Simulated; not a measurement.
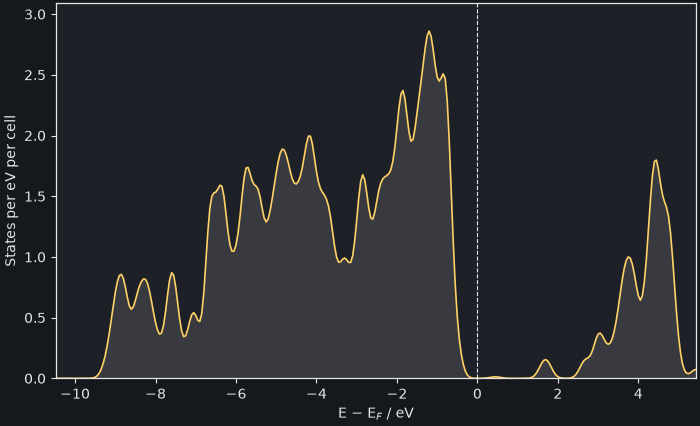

Density of states. Energies are counted from the Fermi level. The curve is built from the levels of the k mesh with Gaussians 0.3 eV wide, which also blur the band edges.

Calculation on SnO₂, space group R-3m (No. 166), 3 atoms in the cell, fluorite type, shear (111) strain −5.5%.

DFT, PBE, plane waves, PAW, no spin polarisation, 8×8×8 k mesh, 420 eV cutoff.

Question: Metal or insulator, going by the density of states?

Answer: There is a gap; over the k points computed it is 0.92 eV (indirect; the smallest direct gap is 2.32 eV).

Question: Where is the tallest peak of the filled states in the window?

Answer: Within the window shown, the tallest peak of the filled states lies 0.7 eV under the valence-band top, at about 2.9 states per eV and cell.

Question: How wide is the upper valence band?

Answer: The upper group of valence states starts about 8.8 eV under the valence-band top (which lies at −0.5 eV on this axis), with a gap beneath it; it holds about 12 electrons a cell.

The cell is at 25 GPa in this functional.

Timing: the PBE single point behind this (3 atoms in its input) needed 0.8 s of wall time on 4 threads (processor not recorded). The program was a development build.
